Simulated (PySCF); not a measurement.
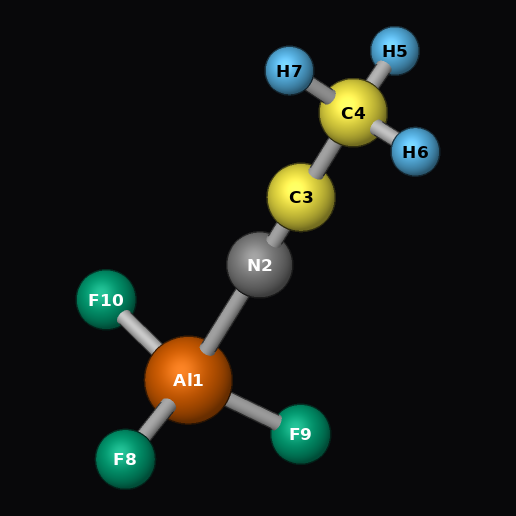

The questions are on isotropic NMR shieldings of the C atoms. The computed structure is the end point of a PBE0-D3(BJ)/def2-SVP optimisation. No frequency run is at hand to confirm it as a minimum. Level of theory: GIAO B3LYP/pcSseg-1 (pcSseg-2 on Al) NMR shielding, non-relativistic, gas phase (PySCF 2.14.0).

List the isotropic NMR shieldings of the C atoms.

```json
{"atom": "C3", "σ (ppm)": "59.3"}
{"atom": "C4", "σ (ppm)": "179.0"}
```

The B3LYP/pcSseg-1 Al:pcSseg-2 NMR shielding run behind this (10 atoms in its input) took 26 s of wall time on one thread of Intel Xeon at 2.7 GHz, with a peak memory of 0.89 GiB. The host was shared with other jobs, which can slow a run.
